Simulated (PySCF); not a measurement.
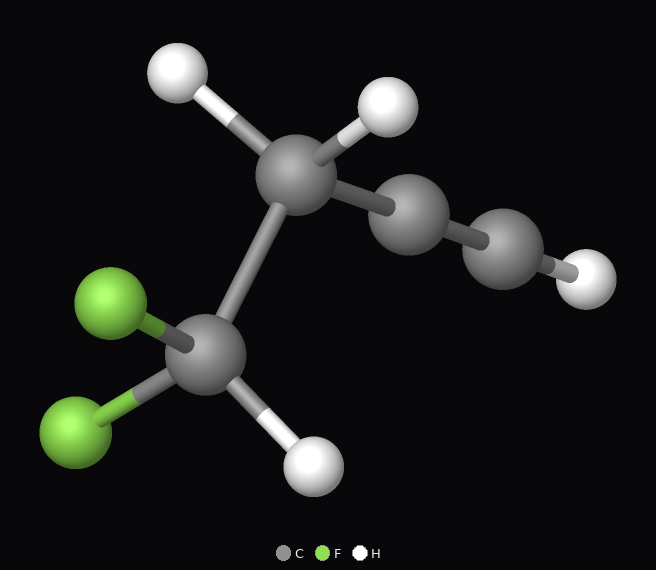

(Drawn from a calculation with PySCF.)

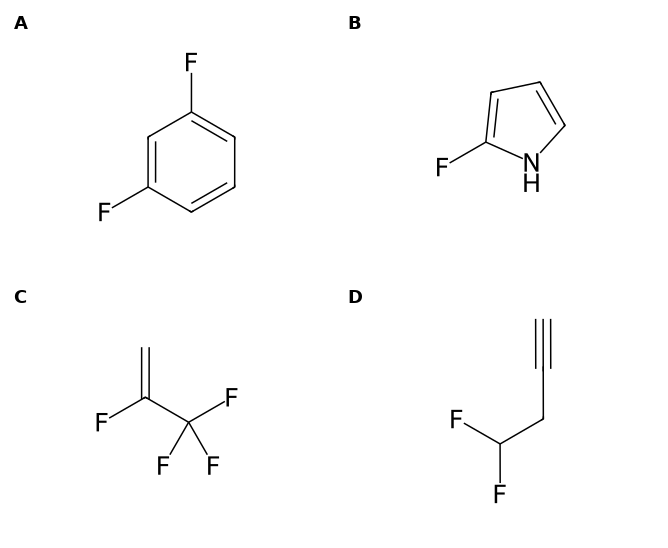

The first picture shows one of the molecules drawn in the second. Which?

D, `C#CCC(F)F`.

Cost: 4 timed runs behind this (inputs of 9 to 12 atoms) took 15 to 42 s of wall time each, on one thread (processor not recorded).
